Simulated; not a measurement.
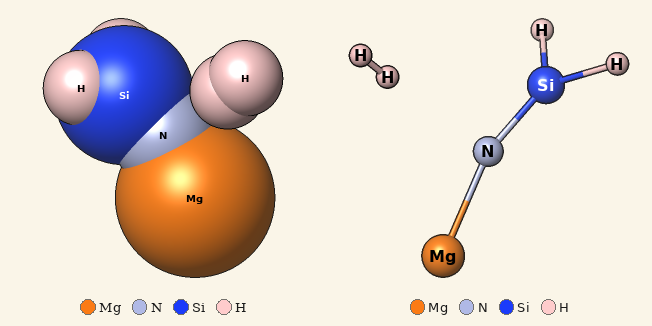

Source: calculation with the program.

The same structure drawn twice, from different directions.

The species has charge −1 and is a spin singlet.

### Give the formula.

H4MgNSi(-), 7 atoms: 4 hydrogen, 1 magnesium, 1 nitrogen and 1 silicon. Judged by distances it falls into 2 fragments: H2MgNSi, H2.

### How many bonds of each kind are drawn?

2 Si–H, 1 Mg–N, 1 N–Si, 1 H–H. Sticks follow a distance rule.

The PBE0-D4/def2-TZVPD run behind this (7 atoms in its input) took 14 s (wall time) on 2 threads of AMD EPYC 9R45. The host was shared, and the program was a development build.
